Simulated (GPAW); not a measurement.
# Solvation calculation, with input and output: SnH$_{3}$

SnH$_{3}$, multiplicity 2, SMILES [SnH3], computed with WC/dz(dzp), UKS, scalar-relativistic datasets, Held-Walter continuum solvent water (GPAW 26.7.0).

The geometry comes from this level: PBE0-D4/def2-TZVP.

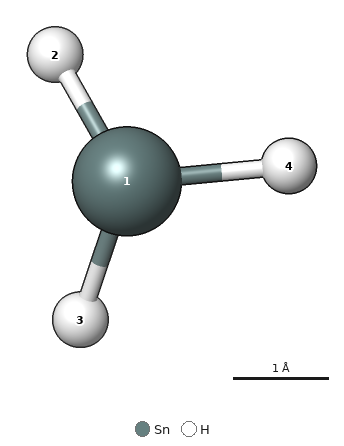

The structure (ball-and-stick view, seen at a tilt; atoms are numbered from 1 in the order of the input). Sticks mark near contacts. Bond lengths as drawn: H–Sn 1.71 Å.

Input file (solv.py):
```python
import numpy as np
from ase.io import read
from ase.units import Debye, kcal, mol
from gpaw import GPAW, setup_paths
from gpaw.atom.configurations import parameters
from gpaw.atom.generator import Generator
from gpaw.solvation import SolvationGPAW, get_HW14_water_kwargs

# Geometry
atoms = read("molecule.xyz")
atoms.set_cell([12.0, 12.0, 12.0])
atoms.center()
atoms.set_initial_magnetic_moments([1.0, 0.0, 0.0, 0.0])

# PAW datasets for this functional
for symbol in ["H", "Sn"]:
    Generator(symbol, xcname="WC", scalarrel=True, nofiles=True, txt=None).run(**parameters[symbol])
setup_paths.insert(0, ".")

# Calculator
calc = GPAW(mode="lcao",
            basis="dz(dzp)",
            h=0.18,
            xc="WC",
            occupations={"name": "fermi-dirac", "width": 0.0, "fixmagmom": True},
            maxiter=100,
            symmetry="off",
            legacy_gpaw=True,
            txt="molecule.txt")
atoms.calc = calc
e_gas = atoms.get_potential_energy()
mu_gas = np.linalg.norm(atoms.get_dipole_moment()) / Debye

solvent = get_HW14_water_kwargs()
calc = SolvationGPAW(mode="lcao",
                     symmetry="off",
                     occupations={"name": "fermi-dirac", "width": 0.0, "fixmagmom": True},
                     maxiter=100,
                     h=0.18,
                     basis="dz(dzp)",
                     xc="WC",
                     txt="solvated.txt",
                     **solvent)
atoms.calc = calc
e_sol = atoms.get_potential_energy()
mu_sol = np.linalg.norm(atoms.get_dipole_moment()) / Debye
dg = (e_sol - e_gas) / (kcal / mol)
print(f"Solvation free energy   {dg:.2f} kcal/mol")
print(f'Dipole {mu_gas:.3f} D in gas, {mu_sol:.3f} D in solution')
```

File molecule.xyz:
```
4

Sn     0.280200    -0.211600    -0.271700
H      1.055200     0.011000     1.241700
H     -1.125000    -1.172200    -0.064000
H     -0.154900     1.312500    -0.926300
```

Hardware: 1 thread of Arm Neoverse V1, 24 GiB of memory available, shared host.

Launch command:
```bash
python solv.py
```

What the program printed:
```
Solvation free energy   1.49 kcal/mol
Dipole 0.329 D in gas, 0.418 D in solution
```

Summary:

- outcome: converged
- energy relative to the program's reference atoms: −10.9055 eV
- basis functions: 24
- dipole moment: 0.42 D
- wall time: 83 s
- peak memory: 1.2 GiB

Remarks:

Further notes kept with the run: datasets made with stock radii, not tested.
